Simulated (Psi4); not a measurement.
## CF$_{3}$: frequency calculation

The run: frequency calculation of CF$_{3}$, multiplicity 2. Method and program: BP86/3-21G, UKS (Psi4 1.11).

The geometry was optimised with BP86/3-21G.

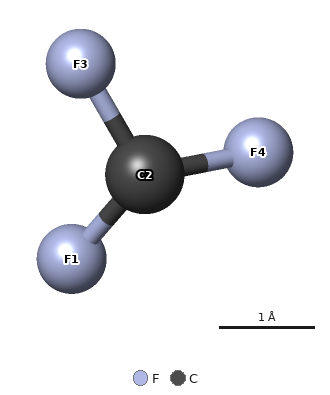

*The structure as given in the input (ball-and-stick view, seen at a tilt; atoms are numbered from 1 in the order of the input).*

Bond lengths as drawn: C–F 1.37 Å.

**Input (run_ase.py)**
```python
import numpy as np
from ase.calculators.psi4 import Psi4
from ase.io import read
from ase.vibrations import Vibrations

atoms = read('cf3.xyz')
calc = Psi4(atoms=atoms, method='bp86', basis='3-21G', memory='1600MB', num_threads=1, charge=0, multiplicity=2, label='psi4-calc', reference='uks')
atoms.calc = calc

vib = Vibrations(atoms, delta=0.005)
vib.run()
vib.summary()
```

**File cf3.xyz**
```
4
CF3
F     -1.301388     0.032613     0.302107
C     -0.058591    -0.039022    -0.268296
F      0.666050    -1.084637     0.238036
F      0.617854     1.145335    -0.147693
```

Launch command:
```bash
python run_ase.py
```

**The program's output**
```
gradient() will perform analytic gradient computation.

   => Loading Basis Set <=

    Name: 3-21G
    Role: ORBITAL
    Keyword: BASIS

         ---------------------------------------------------------
                                   SCF
                              UKS Reference
                        1 Threads,   1525 MiB Core
         ---------------------------------------------------------

  ==> Geometry <==

    Molecular point group: c1
    Full point group: C1

    Geometry (in Angstrom), charge = 0, multiplicity = 2:

       Center              X                  Y                   Z               Mass
    ------------   -----------------  -----------------  -----------------  -----------------
         F           -1.286383188962     0.013705948232     0.239329259789    18.998403162730
         C           -0.043586188962    -0.057929051768    -0.331073740211    12.000000000000
         F            0.681054811038    -1.103544051768     0.175258259789    18.998403162730
         F            0.632858811038     1.126427948232    -0.205470740211    18.998403162730

  Running in c1 symmetry.

  Rotational constants: A =      0.33520  B =      0.33491  C =      0.17327 [cm^-1]
  Rotational constants: A =  10049.02497  B =  10040.35192  C =   5194.61850 [MHz]
  Nuclear repulsion =  119.425365162657712

  Charge       = 0
  Multiplicity = 2
  Electrons    = 33
  Nalpha       = 17
  Nbeta        = 16

  ==> Algorithm <==

  SCF Algorithm Type is DF.
  DIIS enabled.
  MOM disabled.
  Fractional occupation disabled.
  Guess Type is SAD.
  Energy threshold   = 1.00e-08
  Density threshold  = 1.00e-08
  Integral threshold = 1.00e-12

  ==> Primary Basis <==

  Basis Set: 3-21G
    Blend: 3-21G
    Number of shells: 20
    Number of basis functions: 36
    Number of Cartesian functions: 36
    Spherical Harmonics?: false
    Max angular momentum: 1

  ==> DFT Potential <==

   => LibXC <=

    Version 7.1.2

   => Composite Functional: BP86 <=

    BP86 GGA Exchange-Correlation Functional

    Deriv               =              1
    GGA                 =           TRUE
    Meta                =          FALSE

    Exchange Hybrid     =          FALSE
    MP2 Hybrid          =          FALSE

   => Exchange Functionals <=

    1.0000     XC_GGA_X_B88

   => Correlation Functionals <=

    1.0000     XC_GGA_C_P86

   => LibXC Density Thresholds  <==

    XC_GGA_C_P86:  1.00E-15
    XC_GGA_X_B88:  1.00E-15

   => Molecular Quadrature <=

    Radial Scheme          =       TREUTLER
    Pruning Scheme         =           NONE
    Nuclear Scheme         =       TREUTLER

    Blocking Scheme        =         OCTREE
    BS radius alpha        =              1
    Pruning alpha          =              1
    Radial Points          =             75
    Spherical Points       =            302
    Total Points           =          86055
    Total Blocks           =            714
    Max Points             =            256
    Max Functions          =             35
    Weights Tolerance      =       1.00E-15

   => Loading Basis Set <=

    Name: (3-21G AUX)
    Role: JKFIT
    Keyword: DF_BASIS_SCF

  ==> Integral Setup <==

  DFHelper Memory: AOs need 0.005 GiB; user supplied 1.050 GiB.
  SCF_SUBTYPE=INCORE selected. In-core MEM_DF algorithm will be used.
  Using in-core AOs.

  ==> MemDFJK: Density-Fitted J/K Matrices <==

    J tasked:                   Yes
    K tasked:                    No
    wK tasked:                   No
    Memory [MiB]:              1074
    Algorithm:                 Core
    Schwarz Cutoff:           1E-12
    Mask sparsity (%):       4.1667
    Fitting Condition:        1E-10

   => Auxiliary Basis Set <=

  Basis Set: (3-21G AUX)
    Blend: DEF2-UNIVERSAL-JKFIT
    Number of shells: 100
    Number of basis functions: 368
    Number of Cartesian functions: 368
    Spherical Harmonics?: false
    Max angular momentum: 4

  Cached 100.0% of DFT collocation blocks in 0.068 [GiB].

  Minimum eigenvalue in the overlap matrix is 5.4969839104E-02.
  Reciprocal condition number of the overlap matrix is 1.9436208225E-02.
    Using symmetric orthogonalization.

  ==> Pre-Iterations <==

  SCF Guess: Superposition of Atomic Densities via on-the-fly atomic UHF (no occupation information).

   -------------------------
    Irrep   Nso     Nmo
   -------------------------
     A         36      36
   -------------------------
    Total      36      36
   -------------------------

  ==> Iterations <==

                           Total Energy        Delta E     RMS |[F,P]|

   @DF-UKS iter SAD:  -335.40379370753732   -3.35404e+02   0.00000e+00
   @DF-UKS iter   1:  -335.69305335355295   -2.89260e-01   8.29677e-03 ADIIS/DIIS
   @DF-UKS iter   2:  -335.64820066073753    4.48527e-02   1.33573e-02 ADIIS/DIIS
   @DF-UKS iter   3:  -335.71836193195509   -7.01613e-02   1.42416e-03 ADIIS/DIIS
   @DF-UKS iter   4:  -335.71962365161119   -1.26172e-03   1.98853e-04 ADIIS/DIIS
   @DF-UKS iter   5:  -335.71965132337795   -2.76718e-05   2.40870e-05 DIIS
   @DF-UKS iter   6:  -335.71965164625874   -3.22881e-07   2.44155e-05 DIIS
   @DF-UKS iter   7:  -335.71965188800067   -2.41742e-07   5.16558e-06 DIIS
   @DF-UKS iter   8:  -335.71965190373902   -1.57384e-08   3.11760e-07 DIIS
   @DF-UKS iter   9:  -335.71965190383088   -9.18590e-11   2.58062e-08 DIIS
   @DF-UKS iter  10:  -335.71965190383105   -1.70530e-13   1.86667e-08 DIIS
   @DF-UKS iter  11:  -335.71965190383133   -2.84217e-13   7.74583e-09 DIIS
  Energy and wave function converged.

  ==> Post-Iterations <==

   Electrons on quadrature grid:
      Nalpha   =   17.0000022711 ; deviation = 2.271e-06
      Nbeta    =   16.0000021876 ; deviation = 2.188e-06
      Ntotal   =   33.0000044587 ; deviation = 4.459e-06

   @Spin Contamination Metric:   8.529738786E-04
   @S^2 Expected:                7.500000000E-01
   @S^2 Observed:                7.508529739E-01
   @S   Expected:                5.000000000E-01
   @S   Observed:                5.000000000E-01

    Orbital Energies [Eh]
    ---------------------

    Alpha Occupied:

       1A    -24.219527     2A    -24.218621     3A    -24.218443
       4A    -10.092439     5A     -1.207512     6A     -1.131827
       7A     -1.131537     8A     -0.614359     9A     -0.519081
      10A     -0.518963    11A     -0.480877    12A     -0.389179
      13A     -0.389176    14A     -0.367959    15A     -0.367798
      16A     -0.345884    17A     -0.207313

    Alpha Virtual:

      18A      0.077510    19A      0.115307    20A      0.115772
      21A      0.598992    22A      0.598999    23A      0.599195
      24A      0.953185    25A      1.642007    26A      1.642321
      27A      1.810814    28A      1.842507    29A      1.842789
      30A      1.855025    31A      1.890239    32A      1.923165
      33A      1.923416    34A      3.309711    35A      3.310370
      36A      3.790659

    Beta Occupied:

       1A    -24.216038     2A    -24.215132     3A    -24.214954
       4A    -10.080056     5A     -1.199392     6A     -1.124349
       7A     -1.124061     8A     -0.601126     9A     -0.509309
      10A     -0.509191    11A     -0.450545    12A     -0.383048
      13A     -0.383038    14A     -0.360430    15A     -0.360253
      16A     -0.342814

    Beta Virtual:

      17A     -0.132269    18A      0.089285    19A      0.141861
      20A      0.142328    21A      0.614220    22A      0.614236
      23A      0.649090    24A      0.985482    25A      1.648873
      26A      1.649190    27A      1.812946    28A      1.851399
      29A      1.851685    30A      1.865001    31A      1.900561
      32A      1.926827    33A      1.927072    34A      3.320407
      35A      3.321076    36A      3.799300

    Final Occupation by Irrep:
              A
    DOCC [    16 ]
    SOCC [     1 ]
    NA   [    17 ]
    NB   [    16 ]

  @DF-UKS Final Energy:  -335.71965190383133

   => Energetics <=

    Nuclear Repulsion Energy =            119.4253651626577124
    One-Electron Energy =                -703.6132879448706490
    Two-Electron Energy =                 285.0732232594137372
    DFT Exchange-Correlation Energy =     -36.6049523810321276
    Empirical Dispersion Energy =           0.0000000000000000
    VV10 Nonlocal Energy =                  0.0000000000000000
    Total Energy =                       -335.7196519038313340

  UHF NO Occupations:
  HONO-2 :   15  A 1.9999144
  HONO-1 :   16  A 1.9997941
  HONO-0 :   17  A 1.0000000
  LUNO+0 :   18  A 0.0002059
  LUNO+1 :   19  A 0.0000856
  LUNO+2 :   20  A 0.0000853
  LUNO+3 :   21  A 0.0000218

Computation Completed

Properties will be evaluated at   0.000000,   0.000000,   0.000000 [a0]

Properties computed using the SCF density matrix

 Multipole Moments:

 ------------------------------------------------------------------------------------
     Multipole            Electronic (a.u.)      Nuclear  (a.u.)        Total (a.u.)
 ------------------------------------------------------------------------------------

 L = 1.  Multiply by 2.5417464519 to convert [e a0] to [Debye]
 Dipole X            :          0.0243269           -0.0259710           -0.0016440
 Dipole Y            :          0.0317341           -0.0345172           -0.0027831
 Dipole Z            :          0.1880616           -0.1972712           -0.0092096
 Magnitude           :                                                    0.0097604

 ------------------------------------------------------------------------------------

	total time  =          2 seconds =       0.03 minutes

         ------------------------------------------------------------
                                   SCF GRAD
         ------------------------------------------------------------

  ==> Geometry <==

    Molecular point group: c1
    Full point group: C1

    Geometry (in Angstrom), charge = 0, multiplicity = 2:

       Center              X                  Y                   Z               Mass
    ------------   -----------------  -----------------  -----------------  -----------------
         F           -1.286383188962     0.013705948232     0.239329259789    18.998403162730
         C           -0.043586188962    -0.057929051768    -0.331073740211    12.000000000000
         F            0.681054811038    -1.103544051768     0.175258259789    18.998403162730
         F            0.632858811038     1.126427948232    -0.205470740211    18.998403162730

  Nuclear repulsion =  119.425365162657712

  ==> Basis Set <==

  Basis Set: 3-21G
    Blend: 3-21G
    Number of shells: 20
    Number of basis functions: 36
    Number of Cartesian functions: 36
    Spherical Harmonics?: false
    Max angular momentum: 1

  ==> DFJKGrad: Density-Fitted SCF Gradients <==

    Gradient:                    1
    J tasked:                  Yes
    K tasked:                   No
    wK tasked:                  No
    Integrals threads:           1
    Memory [MiB]:             1144
    Schwarz Cutoff:          1E-12
    Fitting Condition:       1E-10

   => Auxiliary Basis Set <=

  Basis Set: (3-21G AUX)
    Blend: DEF2-UNIVERSAL-JKFIT
    Number of shells: 100
    Number of basis functions: 368
    Number of Cartesian functions: 368
    Spherical Harmonics?: false
    Max angular momentum: 4

  ==> DFT Potential <==

   => LibXC <=

    Version 7.1.2

   => Composite Functional: BP86 <=

    BP86 GGA Exchange-Correlation Functional

    Deriv               =              1
    GGA                 =           TRUE
    Meta                =          FALSE

    Exchange Hybrid     =          FALSE
    MP2 Hybrid          =          FALSE

   => Exchange Functionals <=

    1.0000     XC_GGA_X_B88

   => Correlation Functionals <=

    1.0000     XC_GGA_C_P86

   => LibXC Density Thresholds  <==

    XC_GGA_C_P86:  1.00E-15
    XC_GGA_X_B88:  1.00E-15

   => Molecular Quadrature <=

    Radial Scheme          =       TREUTLER
    Pruning Scheme         =           NONE
    Nuclear Scheme         =       TREUTLER

    Blocking Scheme        =         OCTREE
    BS radius alpha        =              1
    Pruning alpha          =              1
    Radial Points          =             75
    Spherical Points       =            302
    Total Points           =          86055
    Total Blocks           =            714
    Max Points             =            256
    Max Functions          =             35
    Weights Tolerance      =       1.00E-15

  -Total Gradient:
     Atom            X                  Y                   Z
    ------   -----------------  -----------------  -----------------
       1       -0.000043107458     0.000147637140     0.000250386036
       2       -0.000212902147    -0.000470289019    -0.000626918478
       3        0.000044048933     0.000091531703     0.000134045804
       4        0.000036894354     0.000191396628     0.000327513235

	total time  =          1 seconds =       0.02 minutes
```

**Standard output**
```
---------------------
  #    meV     cm^-1
---------------------
  0   11.4i     91.7i
  1    7.0i     56.5i
  2    6.2i     50.4i
  3    1.6      13.3
  4    8.6      69.4
  5   11.0      88.7
  6   55.3     446.3
  7   55.6     448.6
  8   77.5     625.0
  9  121.9     983.2
 10  151.2    1219.2
 11  151.2    1219.7
---------------------
Zero-point energy: 0.317 eV
```

**Summary**

| quantity | value |
| --- | --- |
| outcome | converged |
| total energy | −335.719654 hartree |
| basis functions | 36 |
| ⟨S²⟩ | 0.751 |
| dipole moment | 0.02 D |
| hardware | 1 thread of Intel Xeon (Sapphire Rapids), 32 GiB of memory available, shared host |
| wall time | 63 s |
| peak memory | 0.57 GiB |
